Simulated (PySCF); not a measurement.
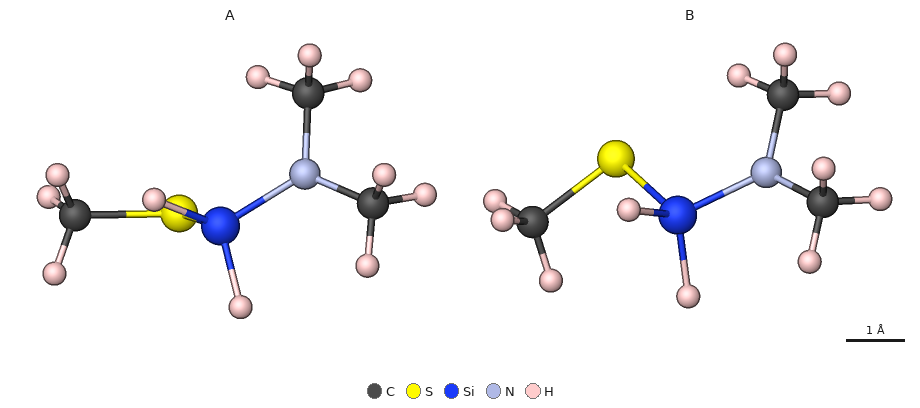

Two geometries of C3H11NSSi, drawn at one scale. One is the start of a relaxation, the other its converged end. A ball-and-stick model, seen at a tilt.

All numbers below come from PBE0-D3(BJ)/def2-SVP geometry optimisation, gas phase (PySCF). 

Which one is relaxed?

Answer. Structure A is the relaxed one. The start comes from GFN2-xTB. The largest move after the best rigid fit is that of the S atom, 1.11 Å. Largest moves by element: S 1.11 Å, H 0.86 Å, C 0.33 Å, Si 0.20 Å, N 0.12 Å. Near-neighbour distances that change, for instance: H–Si 1.472 → 1.504 Å, N–Si 1.705 → 1.725 Å, C–H 1.085 → 1.099 Å, C–H 1.096 → 1.108 Å. Among the angles between lasting bonds that change: S–Si–H 108.7° → 113.9°, Si–N–C 119.1° → 123.4°, Si–N–C 124.9° → 121.2°. Among other motions, groups turn about S–Si by about 40°, N–Si by about 40°. After 13 geometry steps the energy has fallen by 19.6 kJ/mol. The largest force component goes from 0.69 to 0.016 eV/Å. The run took roughly 100 core-seconds on a shared host.
